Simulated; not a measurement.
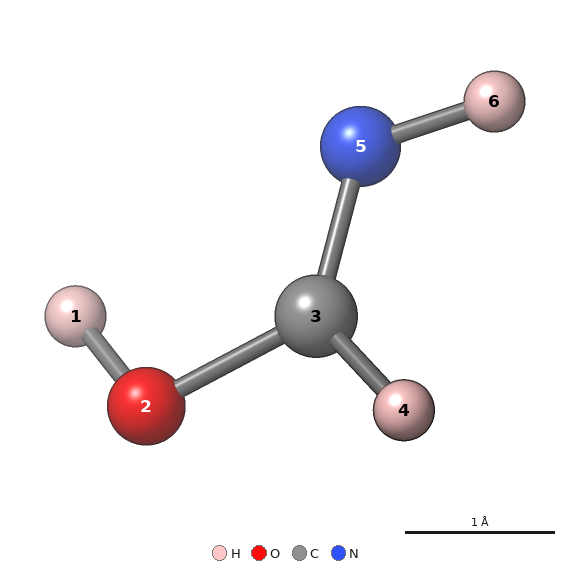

Orthographic view. Depth is shown by fading: the farther an atom, the more it takes the colour of the background. The geometry was computed by an optimisation with PBE0-D4/def2-TZVP.

Write a Z-matrix (Å, degrees) in the order of the atom numbers, with these reference atoms: 2 to 1; 3 to 2, 1; 4 to 3, 2, 1; 5 to 3, 4, 2; 6 to 5, 3, 4.

```
H  
O    1   0.968
C    2   1.336   1   106.7
H    3   1.092   2   110.4   1   180.0
N    3   1.258   4   127.4   2   180.0
H    5   1.014   3   111.3   4     0.0
```

The PBE0-D4/def2-TZVP relaxation behind this (6 atoms in its input) took 4.3 s of wall time on 2 threads of Intel Xeon 6975P-C. The host was shared, and the program was a development build.
